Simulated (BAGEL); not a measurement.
# B3LYP/cc-pVDZ (density fitting with qzvpp-jkfit) run of C3H7N (SMILES C=CNC)

Aim: the energy change on altering one bond length of C3H7N at B3LYP/cc-pVDZ (density fitting with qzvpp-jkfit), from 2 runs. 

The results are computed with BAGEL 1.2.2.

## Step 1: The system as given

The species is C3H7N (11 atoms), meant as a singlet with charge 0. As SMILES, `C=CNC`. Geometry: relaxed at PBE0-D4/def2-TZVP. This is one conformer, not always the lowest.

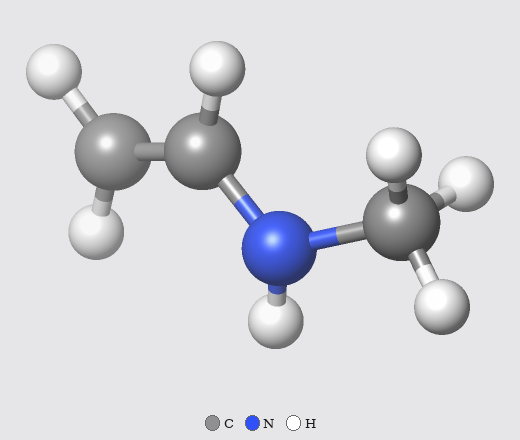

The structure, seen from a chosen angle (carbon grey, nitrogen blue, hydrogen white).

## Step 2: A single-point energy at B3LYP/cc-pVDZ (density fitting with qzvpp-jkfit)

input.json reads:

```json
{ "bagel" : [

{
  "title" : "molecule",
  "basis" : "cc-pvdz.json",
  "df_basis" : "qzvpp-jkfit",
  "angstrom" : true,
  "geometry" : [
    { "atom" : "C", "xyz" : [      -1.283200,       1.433700,      -0.497200 ] },
    { "atom" : "C", "xyz" : [      -0.319500,       0.749300,       0.121900 ] },
    { "atom" : "N", "xyz" : [      -0.184000,      -0.617900,       0.181600 ] },
    { "atom" : "C", "xyz" : [       1.132200,      -1.190300,       0.320400 ] },
    { "atom" : "H", "xyz" : [      -2.054400,       0.942400,      -1.080700 ] },
    { "atom" : "H", "xyz" : [      -1.330100,       2.509400,      -0.406800 ] },
    { "atom" : "H", "xyz" : [       0.440100,       1.279900,       0.691900 ] },
    { "atom" : "H", "xyz" : [      -0.794000,      -1.121200,      -0.444300 ] },
    { "atom" : "H", "xyz" : [       1.758800,      -1.084500,      -0.576700 ] },
    { "atom" : "H", "xyz" : [       1.650800,      -0.705900,       1.150900 ] },
    { "atom" : "H", "xyz" : [       1.048800,      -2.251600,       0.559800 ] }
  ]
},

{ "title" : "ks", "xc_func" : "b3lyp" },

{ "title" : "print", "file" : "orbitals.molden", "orbitals" : true }

]}
```

The basis set cc-pVDZ is read from a file made from the Basis Set Exchange's data (not shown).

Run with:

```console
$ BAGEL_NUM_THREADS=1 BAGEL input.json > input.out
```

What it wrote:

```text
* using 1 threads per process

  ===============================================================
  ===============================================================

  *** Geometry ***

  { "atom" : "C", "xyz" : [     -2.424897,      2.709300,     -0.939572 ] },
  { "atom" : "C", "xyz" : [     -0.603767,      1.415972,      0.230358 ] },
  { "atom" : "N", "xyz" : [     -0.347710,     -1.167662,      0.343174 ] },
  { "atom" : "C", "xyz" : [      2.139548,     -2.249341,      0.605468 ] },
  { "atom" : "H", "xyz" : [     -3.882253,      1.780878,     -2.042227 ] },
  { "atom" : "H", "xyz" : [     -2.513525,      4.742079,     -0.768741 ] },
  { "atom" : "H", "xyz" : [      0.831668,      2.418660,      1.307502 ] },
  { "atom" : "H", "xyz" : [     -1.500443,     -2.118761,     -0.839605 ] },
  { "atom" : "H", "xyz" : [      3.323650,     -2.049408,     -1.089805 ] },
  { "atom" : "H", "xyz" : [      3.119560,     -1.333958,      2.174886 ] },
  { "atom" : "H", "xyz" : [      1.981945,     -4.254907,      1.057869 ] },

  Number of auxiliary basis functions:      428

  Since a DF basis is specified, we compute 2- and 3-index integrals:
    o Being stored without compression. Storage requirement is 0.028 GB

  Number of basis functions:       91
  Number of electrons      :       32

    * METHOD: MOLECULE                             0.15

  *** Kohn-Sham DFT ***

    * Removing 20543 points whose weight is below 1.00e-10
    * Grid points: 143423

  === Nuclear Repulsion ===
   119.8291160154

       - DIIS with orbital gradients will be used.

  === KS iteration (b3lyp / cc-pvdz.json) ===
      0       -139.95138082          0.11002022           0.37
      1       -129.82001870          0.16963451           0.36
      2       -136.20643430          0.16857521           0.35
      3       -167.71112353          0.08829444           0.37
      4       -172.06478620          0.04795476           0.36
      5       -172.96240495          0.02307409           0.36
      6       -173.16969783          0.01226134           0.36
      7       -173.23404212          0.00687392           0.36
      8       -173.25927584          0.00142966           0.36
      9       -173.26013068          0.00024744           0.36
     10       -173.26015141          0.00014430           0.36
     11       -173.26016292          0.00002077           0.36
     12       -173.26016313          0.00000495           0.36
     13       -173.26016313          0.00000336           0.36
     14       -173.26016314          0.00000134           0.36
     15       -173.26016314          0.00000051           0.36
     16       -173.26016314          0.00000019           0.36
     17       -173.26016314          0.00000007           0.36
     18       -173.26016314          0.00000005           0.36
     19       -173.26016314          0.00000001           0.36
    * SCF iteration converged.

    * Permanent dipole moment:
           (   -0.364091,     0.504483,     0.073548) a.u.

    * METHOD: KS                                   7.96

    * METHOD: PRINT                                0.01

  ===============================================================
```

It took 8.4 s on 1 thread of Intel Xeon 6975P-C (Granite Rapids), shared host; peak memory 0.57 GiB.

## Step 3: The distorted shape at the same level

job.json reads:

```json
{ "bagel" : [

{
  "title" : "molecule",
  "basis" : "cc-pvdz.json",
  "df_basis" : "qzvpp-jkfit",
  "angstrom" : true,
  "geometry" : [
    { "atom" : "C", "xyz" : [      -0.897576,       1.679365,      -0.205432 ] },
    { "atom" : "C", "xyz" : [       0.066124,       0.994965,       0.413668 ] },
    { "atom" : "N", "xyz" : [       0.201624,      -0.372235,       0.473368 ] },
    { "atom" : "C", "xyz" : [       1.517824,      -0.944635,       0.612168 ] },
    { "atom" : "H", "xyz" : [      -2.054400,       0.942400,      -1.080700 ] },
    { "atom" : "H", "xyz" : [      -0.944476,       2.755065,      -0.115032 ] },
    { "atom" : "H", "xyz" : [       0.825724,       1.525565,       0.983668 ] },
    { "atom" : "H", "xyz" : [      -0.408376,      -0.875535,      -0.152532 ] },
    { "atom" : "H", "xyz" : [       2.144424,      -0.838835,      -0.284932 ] },
    { "atom" : "H", "xyz" : [       2.036424,      -0.460235,       1.442668 ] },
    { "atom" : "H", "xyz" : [       1.434424,      -2.005935,       0.851568 ] }
  ]
},

{ "title" : "ks", "xc_func" : "b3lyp", "charge" : 0 },

{ "title" : "print", "file" : "orbitals.molden", "orbitals" : true }

]}
```

The basis set cc-pVDZ is read from a file made from the Basis Set Exchange's data (not shown).

Run with:

```console
$ BAGEL_NUM_THREADS=1 BAGEL job.json > job.out
```

What it wrote:

```text
* using 1 threads per process

  ===============================================================
  ===============================================================

  *** Geometry ***

  { "atom" : "C", "xyz" : [     -1.696173,      3.173540,     -0.388210 ] },
  { "atom" : "C", "xyz" : [      0.124956,      1.880211,      0.781719 ] },
  { "atom" : "N", "xyz" : [      0.381014,     -0.703422,      0.894536 ] },
  { "atom" : "C", "xyz" : [      2.868272,     -1.785101,      1.156830 ] },
  { "atom" : "H", "xyz" : [     -3.882253,      1.780878,     -2.042227 ] },
  { "atom" : "H", "xyz" : [     -1.784801,      5.206318,     -0.217379 ] },
  { "atom" : "H", "xyz" : [      1.560392,      2.882900,      1.858863 ] },
  { "atom" : "H", "xyz" : [     -0.771719,     -1.654521,     -0.288244 ] },
  { "atom" : "H", "xyz" : [      4.052374,     -1.585168,     -0.538443 ] },
  { "atom" : "H", "xyz" : [      3.848284,     -0.869718,      2.726247 ] },
  { "atom" : "H", "xyz" : [      2.710669,     -3.790668,      1.609230 ] },

  Number of auxiliary basis functions:      428

  Since a DF basis is specified, we compute 2- and 3-index integrals:
    o Being stored without compression. Storage requirement is 0.028 GB

  Number of basis functions:       91
  Number of electrons      :       32

    * METHOD: MOLECULE                             0.15

  *** Kohn-Sham DFT ***

    * Removing 19958 points whose weight is below 1.00e-10
    * Grid points: 144008

  === Nuclear Repulsion ===
   118.2810385946

       - DIIS with orbital gradients will be used.

  === KS iteration (b3lyp / cc-pvdz.json) ===
      0       -140.19286912          0.10901508           0.38
      1       -128.13504889          0.16889821           0.36
      2       -137.15990332          0.16594368           0.37
      3       -168.04931519          0.08438046           0.36
      4       -171.71559666          0.05377924           0.36
      5       -173.06347567          0.01442273           0.36
      6       -173.13584033          0.00881242           0.38
      7       -173.16423223          0.00570628           0.37
      8       -173.18484546          0.00111162           0.38
      9       -173.18547803          0.00036414           0.41
     10       -173.18554692          0.00013891           0.37
     11       -173.18555655          0.00003662           0.36
     12       -173.18555728          0.00000761           0.37
     13       -173.18555731          0.00000318           0.37
     14       -173.18555731          0.00000048           0.36
     15       -173.18555731          0.00000035           0.37
     16       -173.18555731          0.00000006           0.36
     17       -173.18555731          0.00000003           0.37
     18       -173.18555731          0.00000001           0.36
     19       -173.18555731          0.00000001           0.37
    * SCF iteration converged.

    * Permanent dipole moment:
           (   -0.540919,     0.428499,    -0.056578) a.u.

    * METHOD: KS                                   8.18

    * METHOD: PRINT                                0.01

  ===============================================================
```

Run time: 8.7 s. Hardware: 1 thread of Intel Xeon 6975P-C (Granite Rapids), shared host; peak memory 0.57 GiB.

## Step 4: Summary of results

Level: B3LYP/cc-pVDZ (density fitting with qzvpp-jkfit).

| quantity | value |
| --- | --- |
| first shape: total energy | -173.26016 Eh |
| first shape: dipole moment | 1.59 D |
| first shape: HOMO energy | -5.29 eV |
| first shape: LUMO energy | 1.17 eV |
| first shape: HOMO–LUMO gap | 6.47 eV |
| distorted shape: total energy | -173.18556 Eh |
| distorted shape: dipole moment | 1.76 D |
| distorted shape: HOMO energy | -5.43 eV |
| distorted shape: LUMO energy | -0.06 eV |
| distorted shape: HOMO–LUMO gap | 5.37 eV |
| energy change with the C1–H5 bond stretched from 1.085 to 1.627 Å | 2.030 eV |

In words: With the C1–H5 bond stretched from 1.085 to 1.627 Å the energy rises by 2.03 eV (196 kJ/mol). The first shape isn't relaxed at this level, so the change isn't measured from a minimum.
